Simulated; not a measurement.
# The potential across TiC(110)

A slab of TiC(110) between vacuum on both sides (HSE06, 8 × 6 k-points in the plane). The curve is the electrostatic potential energy of an electron, averaged over planes parallel to the surface; zero is the Fermi level.

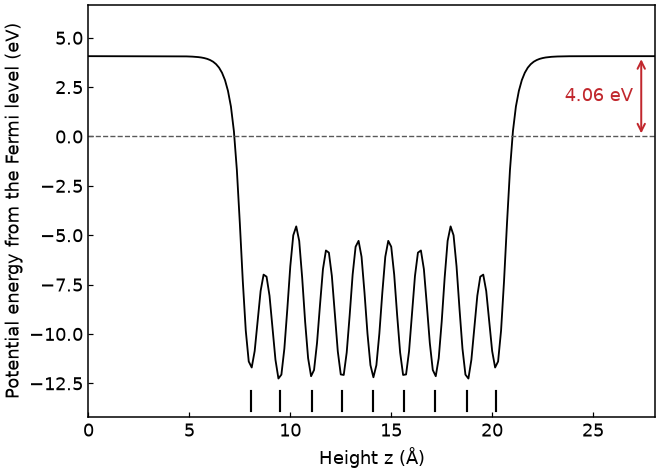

Away from the slab the potential is flat, and its height above the Fermi level is the work function: 4.06 eV on both faces. The ticks at the foot mark the nine atomic layers, 12.1 Å from the first to the last. Near the atoms the curve depends on how their cores are smoothed; only its flat parts count here.

Unless a measurement is named, the values are calculated.

Measured cost: 11 min on 4 threads of Arm Neoverse V1, shared host (SCF, HSE06, TiC, 18 atoms, k-mesh 8×6×1, cutoff 420 eV).
